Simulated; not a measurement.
**Geometry relaxation, with input and output: CH10N2Si (part 3 of 4)**

Continued. System: CH10N2Si. Method: RKS PBE0-D4/def2-TZVP. The geometry is a transition state displaced along its imaginary mode. The reaction was set up to form Si1–H8 and N2–H7 and to break Si1–N2 and H7–H8 (atoms counted from 1 in the order of the input); sticks are drawn by distance alone.

Geometry of the input (Å):
```
Si 0.3910  0.4660  1.1104
N  0.6283  -0.6045  -0.5204
C  -0.1119  -0.2103  -1.7191
H  0.1906  1.9111  0.7989
H  0.8544  -0.3542  2.2799
N  -1.3515  0.1496  1.3000
H  1.5062  -0.3055  -0.4007
H  2.0306  0.7315  0.7685
H  0.5768  -1.6033  -0.3332
H  -1.1808  -0.2838  -1.5143
H  0.1629  -0.8392  -2.5653
H  0.1333  0.8235  -1.9504
H  -2.0556  0.7797  0.9983
H  -1.7742  -0.6607  1.7475
```

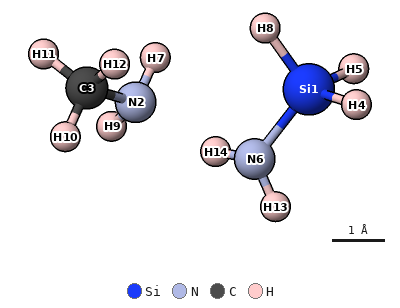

Figure 1. The geometry at step 34 of the log (ball-and-stick view, seen at a tilt; atoms are numbered from 1 in the order of the input).

## Trajectory as extended XYZ, continued
```
14
Properties=species:S:1:pos:R:3:forces:R:3 step=24 energy=-12051.84224
Si    0.2777    1.0559    1.5604    0.0574  -0.0022  -0.0021
N     0.4588   -1.1314   -0.6558   -0.0008  -0.0565   0.0138
C     0.1054   -0.5322   -1.9339   -0.0349   0.0541  -0.0803
H     0.1859    2.1737    2.5429   -0.0019  -0.0016  -0.0029
H     1.1735    0.0186    2.1544   -0.0068   0.0059  -0.0004
N    -1.3388    0.5818    1.2438   -0.0430   0.0208   0.0182
H     1.4499   -1.0257   -0.4769   -0.0169  -0.0038   0.0109
H     0.9632    1.5761    0.3450   -0.0052  -0.0063   0.0026
H     0.2704   -2.1276   -0.6604    0.0145   0.0610   0.0004
H    -0.9713   -0.6431   -2.1020    0.1128   0.0160   0.0009
H     0.6328   -0.9561   -2.8028   -0.0582   0.0510   0.0741
H     0.3170    0.5417   -1.8948   -0.0325  -0.1175  -0.0140
H    -2.0426    0.7436    1.9444   -0.0085  -0.0138  -0.0112
H    -1.4818   -0.2756    0.7358    0.0240  -0.0072  -0.0101
14
Properties=species:S:1:pos:R:3:forces:R:3 step=25 energy=-12051.84334
Si    0.2935    1.0656    1.5735   -0.0108  -0.0104   0.0086
N     0.4213   -1.1436   -0.6554    0.0490  -0.0654   0.0029
C     0.0907   -0.5418   -1.9381   -0.0472   0.0657  -0.1448
H     0.2022    2.1805    2.5580    0.0006   0.0008  -0.0039
H     1.1774    0.0191    2.1696    0.0086   0.0061  -0.0035
N    -1.3197    0.5950    1.2331   -0.0478   0.0265   0.0282
H     1.4001   -0.9970   -0.4359   -0.0596  -0.0196  -0.0113
H     0.9881    1.5798    0.3604    0.0049  -0.0127   0.0008
H     0.2765   -2.1468   -0.6805    0.0188   0.0658   0.0077
H    -0.9707   -0.7116   -2.1576    0.1647   0.0321   0.0244
H     0.6796   -0.9189   -2.7915   -0.0951   0.0636   0.1234
H     0.2382    0.5425   -1.8729   -0.0280  -0.1517  -0.0206
H    -2.0310    0.7314    1.9320    0.0053  -0.0072  -0.0155
H    -1.4460   -0.2544    0.7053    0.0366   0.0063   0.0037
14
Properties=species:S:1:pos:R:3:forces:R:3 step=26 energy=-12051.84493
Si    0.2931    1.0749    1.5894   -0.0033   0.0093   0.0027
N     0.4165   -1.1575   -0.6691    0.0304  -0.0303   0.0067
C     0.0898   -0.5491   -1.9502   -0.0339   0.0411  -0.0890
H     0.1995    2.1940    2.5689    0.0057  -0.0044  -0.0049
H     1.1789    0.0306    2.1864   -0.0061  -0.0039   0.0096
N    -1.3190    0.6040    1.2432   -0.0081   0.0272   0.0217
H     1.3915   -1.0025   -0.4400   -0.0477  -0.0109  -0.0113
H     0.9940    1.5794    0.3760   -0.0068  -0.0045  -0.0060
H     0.2831   -2.1613   -0.7025    0.0087   0.0371   0.0022
H    -0.9659   -0.7274   -2.1801    0.0993   0.0154   0.0217
H     0.6878   -0.9116   -2.8008   -0.0533   0.0338   0.0779
H     0.2240    0.5344   -1.8762   -0.0118  -0.0864  -0.0096
H    -2.0338    0.7388    1.9385    0.0030  -0.0096  -0.0061
H    -1.4393   -0.2468    0.7166    0.0239  -0.0140  -0.0157
14
Properties=species:S:1:pos:R:3:forces:R:3 step=28 energy=-12051.84969
Si    0.3189    1.1728    1.7065   -0.0363  -0.0437  -0.0514
N     0.3131   -1.2575   -0.7393    0.1125  -0.0339  -0.0445
C     0.0509   -0.5902   -2.0101    0.0240  -0.0476   0.0414
H     0.1681    2.3162    2.6476   -0.0059  -0.0200  -0.0182
H     1.1934    0.1492    2.3603   -0.0149   0.0254   0.0342
N    -1.2459    0.6355    1.2469   -0.0832  -0.1072   0.0313
H     1.2551   -1.0469   -0.4191   -0.1657  -0.0689  -0.0516
H     1.0675    1.6238    0.4976   -0.0187   0.0113   0.0246
H     0.2587   -2.2656   -0.8473    0.0280   0.1388   0.0330
H    -0.9615   -0.8339   -2.3400    0.0119   0.0251  -0.0049
H     0.7442   -0.8503   -2.8235   -0.0301   0.0061   0.0614
H     0.0939    0.4901   -1.8586   -0.0132   0.0014  -0.0178
H    -2.0073    0.6568    1.9135    0.2149  -0.0440  -0.1702
H    -1.2489   -0.1999    0.6656   -0.0233   0.1572   0.1328
14
Properties=species:S:1:pos:R:3:forces:R:3 step=29 energy=-12051.85458
Si    0.3278    1.1787    1.7143   -0.0609   0.0280   0.0147
N     0.2837   -1.2558   -0.7421    0.0704  -0.0235  -0.0730
C     0.0434   -0.5872   -2.0171    0.0210  -0.0377   0.0468
H     0.1407    2.3332    2.6359    0.0002  -0.0157  -0.0248
H     1.2062    0.1867    2.4121   -0.0230   0.0089  -0.0064
N    -1.2217    0.6153    1.2348    0.0109  -0.0723   0.0184
H     1.2217   -1.0531   -0.4105   -0.0980  -0.0439  -0.0372
H     1.0912    1.6287    0.5143   -0.0159  -0.0166   0.0202
H     0.2251   -2.2625   -0.8502    0.0159   0.0862   0.0192
H    -0.9654   -0.8223   -2.3624    0.0030   0.0113   0.0045
H     0.7463   -0.8529   -2.8195   -0.0184  -0.0009   0.0494
H     0.0915    0.4929   -1.8674   -0.0079   0.0038  -0.0027
H    -1.9882    0.6248    1.8916    0.1190  -0.0152  -0.0647
H    -1.2020   -0.2267    0.6663   -0.0163   0.0875   0.0355
14
Properties=species:S:1:pos:R:3:forces:R:3 step=30 energy=-12051.86042
Si    0.3430    1.2330    1.7656   -0.1418  -0.0059   0.0516
N     0.2191   -1.3040   -0.7707    0.0284   0.0470  -0.1364
C     0.0186   -0.5948   -2.0329    0.0163  -0.0581   0.0758
H     0.0688    2.4053    2.6481    0.0301  -0.0728  -0.0693
H     1.2248    0.2890    2.5325   -0.0690   0.0554  -0.0296
N    -1.1581    0.5983    1.2120    0.1484  -0.0255   0.0366
H     1.1483   -1.1180   -0.4094   -0.0353  -0.0197  -0.0236
H     1.1473    1.6669    0.5859   -0.0295  -0.0085   0.0272
H     0.1614   -2.3054   -0.9113   -0.0121   0.0282   0.0106
H    -0.9794   -0.8143   -2.4182    0.0085  -0.0043   0.0249
H     0.7460   -0.8390   -2.8184   -0.0020  -0.0113   0.0211
H     0.0646    0.4801   -1.8513   -0.0031   0.0110   0.0170
H    -1.9383    0.5286    1.8484    0.1065   0.0020  -0.0427
H    -1.0660   -0.2259    0.6199   -0.0454   0.0624   0.0370
14
Properties=species:S:1:pos:R:3:forces:R:3 step=31 energy=-12051.86535
Si    0.3416    1.2682    1.8001   -0.1663  -0.0356   0.0471
N     0.2039   -1.3280   -0.7968    0.0424   0.0274  -0.1029
C     0.0114   -0.5955   -2.0463   -0.0116  -0.0377   0.0797
H     0.0124    2.4587    2.6403    0.0243  -0.0925  -0.0773
H     1.2186    0.3693    2.6281   -0.0782   0.0723  -0.0582
N    -1.1220    0.5779    1.2079    0.2005   0.0058   0.0604
H     1.1478   -1.1897   -0.4519   -0.0499  -0.0114  -0.0229
H     1.1687    1.6901    0.6328   -0.0150  -0.0143   0.0279
H     0.0971   -2.3242   -0.9460   -0.0121   0.0356   0.0036
H    -1.0012   -0.7715   -2.4178    0.0380   0.0008   0.0296
H     0.7176   -0.8597   -2.8439   -0.0039  -0.0021  -0.0001
H     0.1014    0.4754   -1.8518   -0.0016  -0.0214   0.0061
H    -1.9069    0.4694    1.8322    0.0708   0.0068  -0.0193
H    -0.9900   -0.2404    0.6132   -0.0375   0.0663   0.0263
14
Properties=species:S:1:pos:R:3:forces:R:3 step=32 energy=-12051.86981
Si    0.3336    1.3129    1.8339   -0.1846  -0.0804   0.0616
N     0.1986   -1.3624   -0.8253    0.1341  -0.1327  -0.0375
C     0.0060   -0.5916   -2.0497   -0.0363   0.0253   0.0128
H    -0.0742    2.5181    2.6185    0.0401  -0.1009  -0.0814
H     1.2027    0.4769    2.7355   -0.0867   0.0803  -0.0794
N    -1.0776    0.5510    1.2010    0.1803   0.0208   0.0851
H     1.1672   -1.3036   -0.5177   -0.2060  -0.0134  -0.0710
H     1.1945    1.7202    0.6873   -0.0162  -0.0045   0.0175
H     0.0072   -2.3474   -0.9879    0.0330   0.1811   0.0331
H    -1.0338   -0.6912   -2.3808    0.1354   0.0119   0.0486
H     0.6610   -0.8887   -2.8812   -0.0518   0.0426   0.0340
H     0.1760    0.4690   -1.8360   -0.0117  -0.1167  -0.0368
H    -1.8608    0.3828    1.8160    0.0928   0.0210  -0.0540
H    -0.9002   -0.2460    0.5868   -0.0223   0.0655   0.0674
14
Properties=species:S:1:pos:R:3:forces:R:3 step=33 energy=-12051.87415
Si    0.3275    1.3349    1.8561   -0.1591  -0.0843  -0.0103
N     0.1927   -1.3799   -0.8484    0.0882  -0.0986  -0.0176
C     0.0061   -0.5898   -2.0604   -0.0145   0.0067   0.0417
H    -0.1123    2.5558    2.5941    0.0219  -0.0858  -0.0515
H     1.1882    0.5362    2.7947   -0.0641   0.0678  -0.0505
N    -1.0531    0.5309    1.2100    0.1800   0.0264   0.1086
H     1.1650   -1.3558   -0.5556   -0.1207  -0.0037  -0.0422
H     1.2034    1.7256    0.7155   -0.0015  -0.0030   0.0183
H    -0.0334   -2.3546   -1.0176    0.0237   0.1134   0.0206
H    -1.0390   -0.6524   -2.3733    0.0419   0.0069   0.0145
H     0.6356   -0.8963   -2.9063   -0.0158   0.0170   0.0112
H     0.2129    0.4603   -1.8387   -0.0039  -0.0463  -0.0182
H    -1.8444    0.3605    1.8132    0.0674   0.0089  -0.0403
H    -0.8489   -0.2756    0.6169   -0.0435   0.0746   0.0158
14
Properties=species:S:1:pos:R:3:forces:R:3 step=34 energy=-12051.87863
Si    0.3209    1.3571    1.8650   -0.1606  -0.0618  -0.0186
N     0.1963   -1.4121   -0.8619    0.0000  -0.0078  -0.0349
C     0.0023   -0.5831   -2.0455    0.0106   0.0010   0.0056
H    -0.1643    2.5804    2.5636    0.0069  -0.0328  -0.0285
H     1.1646    0.6062    2.8519   -0.0216   0.0232  -0.0402
N    -1.0234    0.5119    1.2000    0.2280   0.1006   0.0562
H     1.1752   -1.4384   -0.6025   -0.0126   0.0099  -0.0035
H     1.2191    1.7452    0.7412   -0.0015  -0.0155   0.0141
H    -0.0789   -2.3688   -1.0463   -0.0069   0.0122   0.0102
H    -1.0544   -0.5900   -2.3212    0.0200   0.0035   0.0136
H     0.5856   -0.8944   -2.9225   -0.0119   0.0153   0.0176
H     0.2645    0.4501   -1.8067   -0.0021  -0.0250  -0.0150
H    -1.8120    0.3107    1.7932   -0.0156  -0.0146   0.0059
H    -0.7952   -0.2749    0.5918   -0.0327  -0.0082   0.0177
14
Properties=species:S:1:pos:R:3:forces:R:3 step=35 energy=-12051.88071
Si    0.3080    1.3814    1.8737   -0.0972  -0.0763  -0.0348
N     0.1956   -1.4331   -0.8789    0.0281  -0.0964  -0.0252
C     0.0036   -0.5672   -2.0361   -0.0193   0.0614  -0.0588
H    -0.2370    2.6196    2.4980    0.0225  -0.0272  -0.0252
H     1.1395    0.7011    2.9189   -0.0275   0.0166  -0.0095
N    -0.9848    0.4696    1.2019    0.1551   0.1093   0.0768
H     1.1819   -1.5234   -0.6558   -0.1165   0.0190  -0.0425
H     1.2409    1.7343    0.7665   -0.0240   0.0117   0.0066
H    -0.1473   -2.3685   -1.0705    0.0430   0.0925   0.0258
H    -1.0662   -0.4986   -2.2659    0.1573  -0.0139   0.0506
H     0.5286   -0.8979   -2.9456   -0.0542   0.0540   0.0844
H     0.3433    0.4443   -1.7881   -0.0364  -0.1195  -0.0455
H    -1.7783    0.2509    1.7824   -0.0192  -0.0113   0.0011
H    -0.7277   -0.3125    0.5996   -0.0118  -0.0199  -0.0037
14
Properties=species:S:1:pos:R:3:forces:R:3 step=36 energy=-12051.88236
Si    0.3073    1.3826    1.8751   -0.0800  -0.0207  -0.0201
N     0.1941   -1.4388   -0.8852    0.0170  -0.0456  -0.0174
C     0.0075   -0.5664   -2.0382   -0.0240   0.0386  -0.0245
H    -0.2381    2.6242    2.4893    0.0044  -0.0121  -0.0064
H     1.1361    0.7126    2.9283   -0.0057   0.0104  -0.0215
N    -0.9824    0.4655    1.2105    0.1057   0.0398   0.0477
H     1.1790   -1.5362   -0.6653   -0.0590   0.0112  -0.0202
H     1.2319    1.7404    0.7632    0.0031  -0.0122   0.0105
H    -0.1540   -2.3701   -1.0805    0.0196   0.0453   0.0136
H    -1.0606   -0.4882   -2.2632    0.0925  -0.0065   0.0277
H     0.5261   -0.8957   -2.9499   -0.0274   0.0279   0.0480
H     0.3555    0.4399   -1.7877   -0.0192  -0.0700  -0.0257
H    -1.7773    0.2503    1.7910   -0.0030  -0.0092  -0.0093
H    -0.7249   -0.3203    0.6126   -0.0237   0.0034  -0.0023
14
Properties=species:S:1:pos:R:3:forces:R:3 step=38 energy=-12051.88436
Si    0.2988    1.3973    1.8807    0.0051   0.0106   0.0163
N     0.1843   -1.4559   -0.9013    0.0107  -0.0146   0.0078
C     0.0118   -0.5564   -2.0345    0.0012   0.0136  -0.0098
H    -0.2798    2.6488    2.4424    0.0011  -0.0095  -0.0068
H     1.1260    0.7861    2.9698   -0.0073   0.0049  -0.0116
N    -0.9536    0.4300    1.2308   -0.0083  -0.0145  -0.0058
H     1.1672   -1.5843   -0.6933   -0.0196   0.0009  -0.0092
H     1.2357    1.7320    0.7722   -0.0002  -0.0030   0.0017
H    -0.1919   -2.3726   -1.1088    0.0019   0.0178   0.0042
H    -1.0544   -0.4215   -2.2289    0.0237  -0.0020   0.0048
H     0.4904   -0.8940   -2.9631   -0.0071   0.0054   0.0062
H     0.4166    0.4253   -1.7792   -0.0111  -0.0184  -0.0011
H    -1.7599    0.2093    1.7923    0.0060   0.0052   0.0053
H    -0.6910   -0.3441    0.6208    0.0038   0.0037  -0.0020
14
Properties=species:S:1:pos:R:3:forces:R:3 step=39 energy=-12051.88463
Si    0.2914    1.4098    1.8786   -0.0124  -0.0093   0.0196
N     0.1775   -1.4701   -0.9107    0.0136  -0.0400  -0.0117
C     0.0205   -0.5452   -2.0265   -0.0168   0.0375  -0.0026
H    -0.3156    2.6654    2.4023    0.0082  -0.0211  -0.0088
H     1.1196    0.8429    2.9921   -0.0188   0.0119  -0.0260
N    -0.9357    0.4014    1.2422    0.0011   0.0012   0.0010
H     1.1588   -1.6378   -0.7199   -0.0513   0.0070  -0.0189
H     1.2318    1.7326    0.7697   -0.0014  -0.0020   0.0021
H    -0.2359   -2.3695   -1.1274    0.0216   0.0509   0.0111
H    -1.0440   -0.3637   -2.1991    0.0672  -0.0171   0.0177
H     0.4678   -0.8866   -2.9701   -0.0096   0.0216   0.0316
H     0.4682    0.4164   -1.7609   -0.0234  -0.0593  -0.0246
H    -1.7416    0.1714    1.8007    0.0180   0.0063   0.0013
H    -0.6626   -0.3669    0.6291    0.0040   0.0124   0.0081
14
Properties=species:S:1:pos:R:3:forces:R:3 step=40 energy=-12051.88503
Si    0.2891    1.4107    1.8745    0.0067  -0.0003   0.0216
N     0.1778   -1.4720   -0.9101    0.0102  -0.0192  -0.0117
C     0.0242   -0.5436   -2.0233   -0.0141   0.0150   0.0072
H    -0.3172    2.6639    2.4024    0.0038  -0.0091  -0.0059
H     1.1218    0.8432    2.9832   -0.0105   0.0076  -0.0142
N    -0.9388    0.4018    1.2423   -0.0114  -0.0123  -0.0081
H     1.1580   -1.6468   -0.7234   -0.0279   0.0033  -0.0073
H     1.2255    1.7354    0.7629   -0.0014   0.0010  -0.0016
H    -0.2418   -2.3676   -1.1283    0.0102   0.0283   0.0060
H    -1.0387   -0.3586   -2.1945    0.0291  -0.0075   0.0078
H     0.4699   -0.8829   -2.9676   -0.0006   0.0083   0.0131
H     0.4744    0.4150   -1.7557   -0.0074  -0.0259  -0.0115
H    -1.7395    0.1686    1.8070    0.0137   0.0024  -0.0026
H    -0.6643   -0.3671    0.6307   -0.0006   0.0085   0.0072
14
Properties=species:S:1:pos:R:3:forces:R:3 step=41 energy=-12051.88543
Si    0.2833    1.4153    1.8651    0.0049   0.0067   0.0055
N     0.1707   -1.4790   -0.9112    0.0084  -0.0066  -0.0111
C     0.0340   -0.5349   -2.0134   -0.0015  -0.0065   0.0145
H    -0.3336    2.6661    2.3846   -0.0021   0.0003   0.0017
H     1.1268    0.8670    2.9740   -0.0009   0.0006  -0.0030
N    -0.9358    0.3876    1.2467   -0.0118   0.0008   0.0031
H     1.1469   -1.6797   -0.7320   -0.0123   0.0019  -0.0011
H     1.2099    1.7426    0.7462    0.0008  -0.0018  -0.0019
H    -0.2715   -2.3612   -1.1373    0.0028   0.0121   0.0026
H    -1.0243   -0.3254   -2.1783    0.0010   0.0008   0.0008
H     0.4695   -0.8734   -2.9620    0.0027  -0.0016  -0.0069
H     0.5065    0.4097   -1.7381    0.0007  -0.0009   0.0015
H    -1.7265    0.1438    1.8207    0.0078   0.0001  -0.0020
H    -0.6557   -0.3789    0.6351   -0.0002  -0.0059  -0.0035
14
Properties=species:S:1:pos:R:3:forces:R:3 step=42 energy=-12051.88552
Si    0.2685    1.4311    1.8453   -0.0124  -0.0345  -0.0047
N     0.1560   -1.4993   -0.9183    0.0162  -0.0548  -0.0316
C     0.0589   -0.5177   -1.9933    0.0057   0.0039   0.0339
H    -0.3743    2.6737    2.3528   -0.0007   0.0048  -0.0038
H     1.1403    0.9251    2.9523   -0.0011   0.0010  -0.0007
N    -0.9306    0.3579    1.2618   -0.0035   0.0182   0.0256
H     1.1226   -1.7603   -0.7558   -0.0855   0.0284  -0.0220
H     1.1728    1.7593    0.7081   -0.0125   0.0049   0.0026
H    -0.3391   -2.3498   -1.1634    0.0477   0.0765   0.0194
H    -0.9895   -0.2474   -2.1412    0.0446  -0.0136   0.0139
H     0.4672   -0.8535   -2.9552   -0.0034   0.0096   0.0001
H     0.5845    0.3939   -1.6971   -0.0253  -0.0479  -0.0143
H    -1.6969    0.0884    1.8584    0.0344   0.0095  -0.0252
H    -0.6402   -0.4014    0.6456   -0.0042  -0.0060   0.0069
14
Properties=species:S:1:pos:R:3:forces:R:3 step=43 energy=-12051.88586
Si    0.2697    1.4274    1.8466   -0.0064   0.0026  -0.0119
N     0.1556   -1.4940   -0.9162    0.0117  -0.0185  -0.0264
C     0.0593   -0.5194   -1.9968   -0.0022  -0.0053   0.0323
H    -0.3693    2.6706    2.3571   -0.0037   0.0020   0.0080
H     1.1429    0.9155    2.9496    0.0030   0.0014  -0.0017
N    -0.9331    0.3605    1.2615   -0.0046  -0.0003   0.0166
H     1.1215   -1.7509   -0.7509   -0.0287   0.0105  -0.0051
H     1.1682    1.7623    0.7072    0.0026  -0.0045   0.0037
H    -0.3351   -2.3464   -1.1582    0.0146   0.0256   0.0069
H    -0.9886   -0.2538   -2.1481    0.0100  -0.0004   0.0020
H     0.4710   -0.8579   -2.9559    0.0015  -0.0023  -0.0048
H     0.5804    0.3944   -1.7042   -0.0050  -0.0127  -0.0034
H    -1.6994    0.0940    1.8586    0.0122   0.0033  -0.0095
H    -0.6431   -0.4025    0.6497   -0.0049  -0.0014  -0.0067
14
Properties=species:S:1:pos:R:3:forces:R:3 step=44 energy=-12051.88598
Si    0.2678    1.4289    1.8441    0.0013   0.0048  -0.0010
N     0.1550   -1.4965   -0.9155    0.0010   0.0062  -0.0177
C     0.0622   -0.5199   -1.9938   -0.0011  -0.0101   0.0151
H    -0.3717    2.6678    2.3653   -0.0012  -0.0001   0.0018
H     1.1485    0.9146    2.9399    0.0001  -0.0011  -0.0002
N    -0.9354    0.3620    1.2604    0.0052   0.0018   0.0000
H     1.1193   -1.7567   -0.7513    0.0016   0.0021   0.0057
H     1.1613    1.7698    0.7027   -0.0013   0.0006  -0.0006
H    -0.3384   -2.3460   -1.1590   -0.0036  -0.0022   0.0013
H    -0.9843   -0.2493   -2.1435   -0.0023   0.0037  -0.0024
H     0.4715   -0.8583   -2.9541    0.0006  -0.0019  -0.0043
H     0.5876    0.3906   -1.7002    0.0034   0.0028   0.0003
H    -1.6969    0.0905    1.8608   -0.0019  -0.0012  -0.0009
H    -0.6464   -0.3978    0.6441   -0.0020  -0.0055   0.0029
```

Timing: the PBE0-D4/def2-TZVP run behind this (14 atoms in its input) took 79 s (wall time) on 8 threads of Arm Neoverse V2. Command: `dft run in.yaml --threads 8 --pin off --events-out ev --progress --plain --max-ram 19148MiB`. The host was shared with other jobs. The program was a development build.
